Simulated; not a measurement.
## Atomic calculation, with input and output: Ar¹⁵⁺

System: the argon ion Ar¹⁵⁺ in the configuration [He] 2s1 (high spin).
Method: non-relativistic Kohn-Sham, exchange-only LDA, spin-polarised, spherical densities, point nucleus (the in-house radial solver).

## Input
```
Z 18
configuration [He] 2s1 2p0 3s0 3d0
relativity non-relativistic
functional lda,
spin polarised
nucleus point
```

Energies in input and log are in hartree, lengths in bohr.

Hardware: 1 CPU thread, shared host.

## Log
```
1s      1   1.0000        -142.91810096
2s      1   1.0000         -32.53898901
2p      1   0.0000         -31.39104159
3s      1   0.0000         -13.72383041
3d      1   0.0000         -13.24683917
1s      2   1.0000        -142.72974746
2s      2   0.0000         -31.54029460
2p      2   0.0000         -30.50876034
3s      2   0.0000         -13.40722129
3d      2   0.0000         -12.66178934
Etot -344.7821410256531
Ekin 344.78214102116505
Encl -708.8780708268239
Eh 30.236060996662665
Exc -10.922272216656935
err 1.3445886522495953e-10
it 13
```

## Orbitals

```
orbital  occupation  energy (eV)  ⟨r⟩ (bohr)  outer maximum (bohr)
  1s up           1      −3889.0     0.08563                0.0565
1s down           1      −3883.9     0.08556                0.0565
  2s up           1     −885.431      0.3585                 0.310
2s down           0     −858.255      0.3599                 0.310
  2p up           0     −854.194      0.3074                 0.245
2p down           0     −830.186      0.3066                 0.242
  3s up           0     −373.444      0.8260                 0.793
3s down           0     −364.829      0.8410                 0.806
  3d up           0     −360.465      0.6601                 0.563
3d down           0     −344.545      0.6858                 0.586
```

## Slater integrals of the outer shells (hartree)

| integral | value |
| --- | --- |
| F0(2s,2s) | 2.5174 |
| F0(2s,1s) | 3.5165 |
| G0(2s,1s) | 0.3520 |
| F0(2s,2p) | 2.6857 |
| G1(2s,2p) | 1.5110 |
| F0(1s,1s) | 10.9697 |
| F0(1s,2p) | 3.9815 |
| G1(1s,2p) | 0.7517 |
| F0(2p,2p) | 2.9558 |
| F2(2p,2p) | 1.4234 |

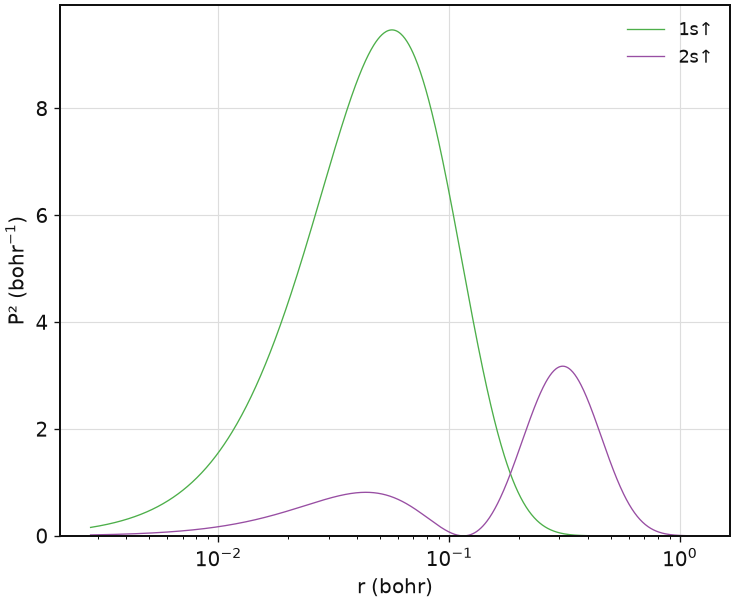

*The radial probability densities P² of 1s up and 2s up.*

1s up: outer maximum at 0.0565 bohr, ⟨r⟩ = 0.0856 bohr, 0 nodes, eigenvalue −3889 eV; 2s up: outer maximum at 0.310 bohr, ⟨r⟩ = 0.358 bohr, 1 node, eigenvalue −885.4 eV.

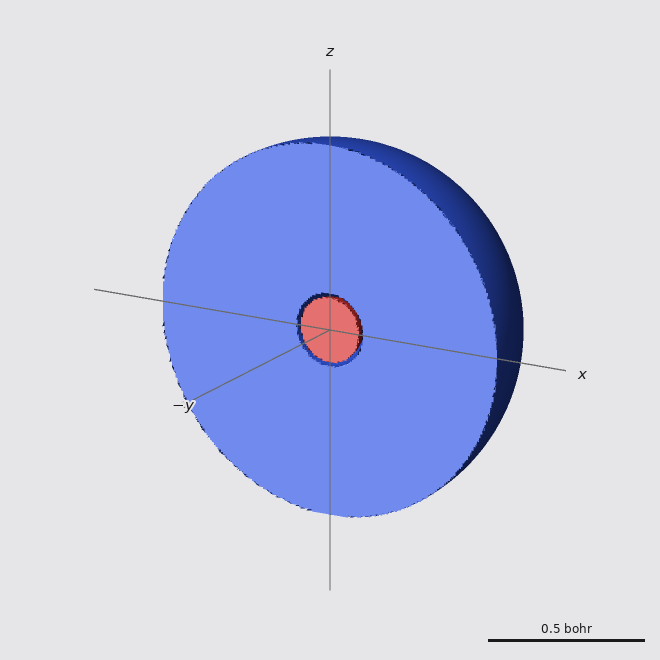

*The 2s orbital of down spin. The surface of constant |ψ| that holds about 95 % of the electron is drawn, blue where ψ is positive and red where it is negative, with the half in front of the xz plane cut away and the cut face painted. The radial function comes from the spherical calculation and is multiplied by a real spherical harmonic; the overall sign is chosen so that the largest lobe of P(r) is positive.*

It has no angular node and 1 radial node, at r = 0.115 bohr. The outermost maximum of P² lies at 0.310 bohr, ⟨r⟩ = 0.360 bohr, 90 % of the charge lies within 0.550 bohr, and the eigenvalue is −858.3 eV (the orbital is empty).

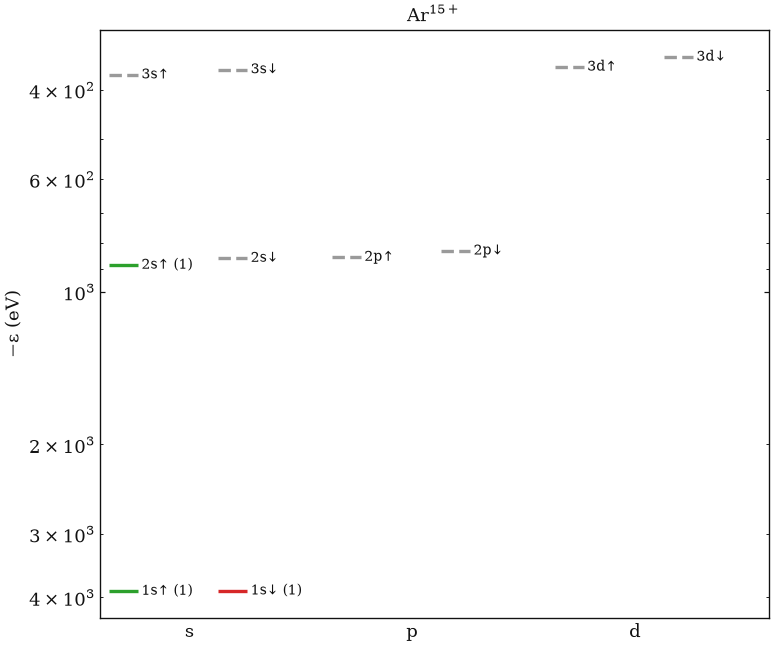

*The occupied levels and a few empty ones, on a logarithmic scale of binding energy, are drawn by angular momentum (occupations in brackets, up spins at the left of each column and down spins at the right, empty levels dashed).*

The highest occupied level is 2s up at −885.4 eV. From the top down the occupied levels run 2s up (−885.4 eV), 1s down (−3884 eV), 1s up (−3889 eV). The lowest empty level drawn is 2s down at −858.3 eV. The largest exchange splitting (down less up) among the shells drawn in both spins is that of 2s, 27.2 eV.

## Results in brief

- outcome: converged
- total energy: −344.782141 hartree
- kinetic energy: 344.782141 hartree
- electron–nucleus energy: −708.878071 hartree
- Hartree energy: 30.236061 hartree
- exchange–correlation energy: −10.922272 hartree
- radius at density 0.001 e/bohr³: 0.96 bohr
- SCF iterations: 13
- wall time: 0.68 s
